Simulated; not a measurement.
# Calculations on Ge₂H₇OF

Part 1: Relaxation

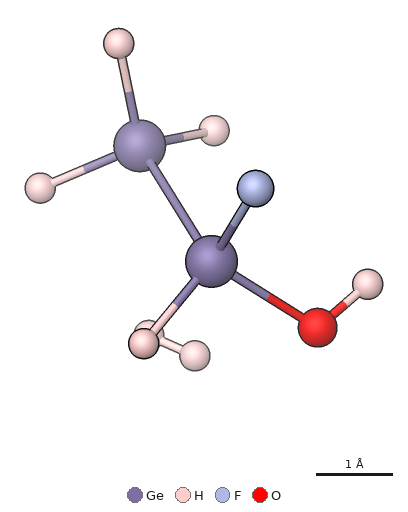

Starting structure of Ge2H7OF. Style: ball-and-stick. Shown from a free direction.

The run was meant to prepare an end point of a later path (reaction) calculation, from a guessed geometry; whether the relaxed structure still is that end point isn't judged here.

Level of theory: RKS PBE0/def2-SVP.

Input
```yaml
crystal:
  periodic: [false, false, false]
  atoms:
    - { symbol: Ge, position_ang: [0.04162, 0.127829, 0.171538] }
    - { symbol: Ge, position_ang: [0.045088, 0.116331, 2.579281] }
    - { symbol: H, position_ang: [-1.012445, -0.885047, 3.087413] }
    - { symbol: H, position_ang: [1.424602, -0.314534, 3.112849] }
    - { symbol: H, position_ang: [-0.283345, 1.521187, 3.11743] }
    - { symbol: H, position_ang: [1.387794, 0.132476, -0.563577] }
    - { symbol: F, position_ang: [-0.814739, 1.57255, -0.319568] }
    - { symbol: O, position_ang: [-0.845359, -1.235361, -0.537547] }
    - { symbol: H, position_ang: [-1.730491, -1.348517, -0.168769] }
    - { symbol: H, position_ang: [0.619347, -2.414377, 1.065617] }
    - { symbol: H, position_ang: [1.012326, -2.296438, 1.657335] }
basis:
  gaussian: { orbitals: def2-SVP }
hamiltonian:
  xc: pbe0
relax:
  f_tol: 0.03
  max_steps: 50
output:
  orbitals: {}
```

Command:
```bash
dft run input.yaml --threads 4 --pin off --max-ram 5120MiB --backend cpu --events-out ev --progress --plain --runs-dir out
```

> What does the optimiser find from here?

H11 moves most after the best rigid fit: 1.30 Å. Largest moves by element: H 1.30 Å, F 0.58 Å, O 0.49 Å, Ge 0.31 Å. Among the contacts that change: H10–H11 0.720 → 0.763 Å, Ge1–Ge2 2.408 → 2.425 Å, Ge2–H3 1.543 → 1.538 Å. Among other motions, groups turn about Ge1–Ge2 by about 40°. The energy falls by 3.50 kcal/mol in 17 accepted moves (20 points after the start). The largest force component goes from 1.4 to 0.026 eV/Å. The line search rejected the trial steps at points 8, 12, 17 of the run, counted from 0. Cost: 33 s on 4 threads of Intel(R) Xeon(R) 6975P-C (Granite Rapids), with other jobs on the host, peak memory 0.38 GiB.

The structure at the end:

```xyz
11

Ge   -0.0253    0.4051    0.1949
Ge    0.0265    0.4239    2.6197
H    -1.2712   -0.2164    3.1407
H     1.2328   -0.3898    3.1162
H     0.1302    1.8691    3.1321
H     1.2002    0.8954   -0.5866
F    -1.3743    1.4214   -0.2604
O    -0.3649   -1.2071   -0.4655
H    -1.1792   -1.5941   -0.1224
H     0.6475   -3.0604    0.9468
H     0.8219   -3.5710    1.4865
```

The end point in the same view:

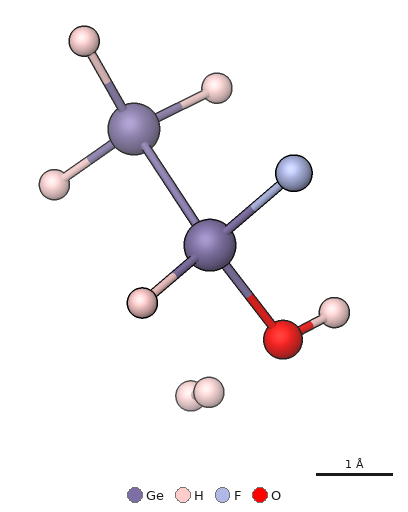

Limits of the set-up: the start holds two separate molecules, 2.5 Å apart at their closest, whose relative position is a soft coordinate and is computed without a dispersion correction.

Part 2: Relaxation

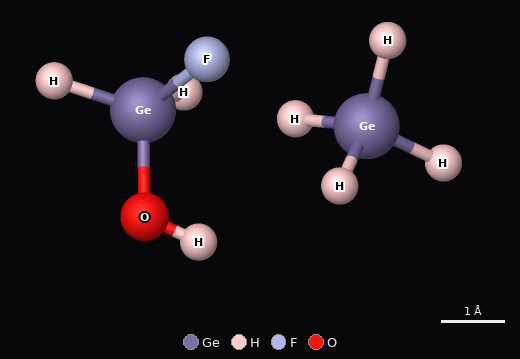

Starting structure of Ge₂H₇OF. The picture is a ball-and-stick view, seen face on.

The run was meant to prepare an end point of a later path (reaction) calculation, from a guessed geometry; whether the relaxed structure still is that end point isn't judged here.

The calculation used RKS PBE0/def2-SVP.

Input file:
```yaml
crystal:
  periodic: [false, false, false]
  atoms:
    - { symbol: Ge, position_ang: [0.286646, -0.376842, -0.546673] }
    - { symbol: Ge, position_ang: [0.042878, -0.322575, 3.053625] }
    - { symbol: H, position_ang: [-1.420977, -0.30619, 2.58256] }
    - { symbol: H, position_ang: [0.127959, -1.141472, 4.356218] }
    - { symbol: H, position_ang: [0.548402, 1.101147, 3.303618] }
    - { symbol: H, position_ang: [0.457425, 0.03884, -2.006781] }
    - { symbol: F, position_ang: [-0.031051, 1.075641, 0.373794] }
    - { symbol: O, position_ang: [-1.163262, -1.372504, -0.483982] }
    - { symbol: H, position_ang: [-1.389152, -1.673852, 0.403502] }
    - { symbol: H, position_ang: [1.473503, -1.032921, 0.190032] }
    - { symbol: H, position_ang: [0.91203, -1.013171, 1.976088] }
basis:
  gaussian: { orbitals: def2-SVP }
hamiltonian:
  xc: pbe0
relax:
  f_tol: 0.03
  max_steps: 50
output:
  orbitals: {}
```

Command:
```bash
dft run input.yaml --threads 4 --pin off --max-ram 5120MiB --backend cpu --events-out ev --progress --plain --runs-dir out
```

Where does the relaxation end?

Answer. The energy falls by 0.200 eV in 23 accepted moves (25 points after the start). The largest force component goes from 0.46 to 0.019 eV/Å. The line search rejected the trial steps at points 15, 16 of the run, counted from 0. The forces were under the threshold at step 5 (counted from 0), but the run went on from there. H10 moves most after the best rigid fit: 1.28 Å. By element the largest moves are H 1.28 Å, O 0.47 Å, F 0.44 Å, Ge 0.39 Å. Near-neighbour distances that change, for instance: Ge1–H10 1.543 → 1.535 Å.

Step by step:

| step | E − E(0), eV | largest force component, eV/Å | note |
| --- | --- | --- | --- |
| 0 | 0.0000 | 0.4619 |  |
| 1 | -0.1100 | 0.1953 |  |
| 2 | -0.1483 | 0.2880 |  |
| 3 | -0.1591 | 0.2097 |  |
| 4 | -0.1760 | 0.1183 |  |
| 5 | -0.1802 | 0.0273 |  |
| 6 | -0.1816 | 0.2316 |  |
| 7 | -0.1841 | 0.0546 |  |
| 8 | -0.1846 | 0.1103 |  |
| 9 | -0.1854 | 0.0420 |  |
| 10 | -0.1862 | 0.0475 |  |
| 11 | -0.1865 | 0.1364 |  |
| 12 | -0.1872 | 0.0687 |  |
| 13 | -0.1882 | 0.0435 |  |
| 14 | -0.1897 | 0.0306 |  |
| 15 | -0.1881 | 0.2081 | rejected |
| 16 | -0.1815 | 0.3976 | rejected |
| 17 | -0.1906 | 0.0182 |  |
| 18 | -0.1929 | 0.0439 |  |
| 19 | -0.1938 | 0.1456 |  |
| 20 | -0.1961 | 0.0689 |  |
| 21 | -0.1976 | 0.0270 |  |
| 22 | -0.1992 | 0.0407 |  |
| 23 | -0.1994 | 0.0681 |  |
| 24 | -0.1998 | 0.0383 |  |
| 25 | -0.1999 | 0.0192 |  |

The structure at the end:

```xyz
11

Ge    0.3272   -0.3085   -0.8902
Ge   -0.2144   -0.2979    3.3431
H    -1.5156    0.2799    2.7760
H    -0.4726   -0.8642    4.7515
H     0.8840    0.7687    3.4112
H    -0.3198    0.3305   -2.1170
F     0.3614    0.8873    0.3876
O    -0.7590   -1.5891   -0.3613
H    -0.4920   -1.9855    0.4771
H     1.7812   -0.7797   -1.0298
H     0.2640   -1.4653    2.4539
```

The end point in the same view:

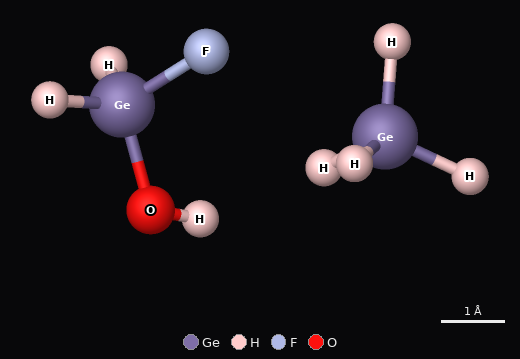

Part 3: Path

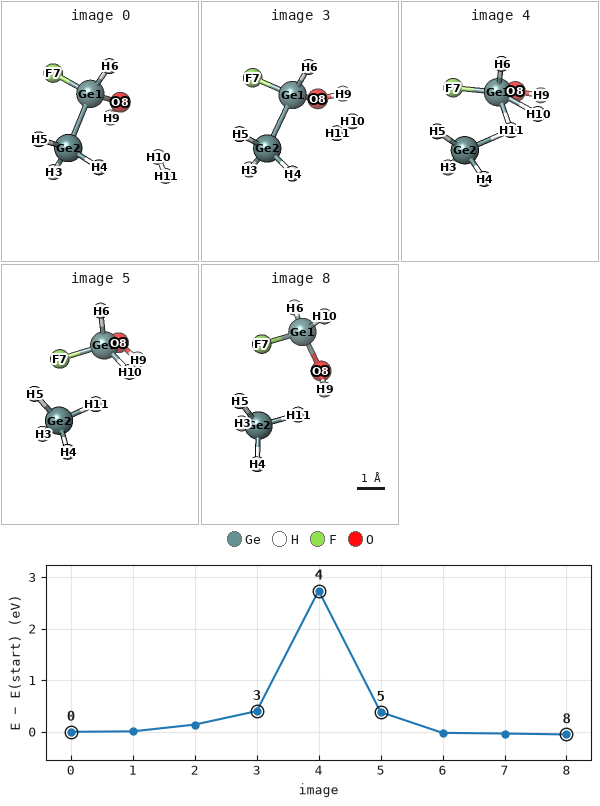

NEB run on Ge$_{2}$H$_{7}$OF, made up at the start of Ge$_{2}$H$_{5}$OF and H2. Images are numbered from 0 (start) to 8 (end). The picture is a ball-and-stick view, seen at a tilt.

Method: RKS PBE0/def2-SVP. Settings: 7 movable images; climbing image; force threshold 0.05 eV/Å; iteration limit 60; starting path through a guess of the saddle point.

### Read off the barrier and say what moves.

The energy climbs by 2.74 eV to image 4 and then falls by 2.79 eV, so the end point sits at −0.05 eV. Breaking: Ge1–Ge2 (2.43 → 2.73 at the top → 4.27 Å), H10–H11 (0.76 → 1.20 at the top → 3.86 Å). Forming: Ge1–H10 (3.61 → 1.80 at the top → 1.53 Å), Ge2–H11 (4.23 → 1.91 at the top → 1.54 Å). The band is converged. At the top, the vibrational analysis gives one imaginary mode (1386i cm⁻¹), as a transition state must have.

Limits of the set-up: the start holds two separate molecules, 2.5 Å apart at their closest, whose relative position is a soft coordinate and is computed without a dispersion correction.

The run took 4.4 min on 4 threads of Intel(R) Xeon(R) 6975P-C (Granite Rapids), with other jobs on the host, peak memory 0.39 GiB.
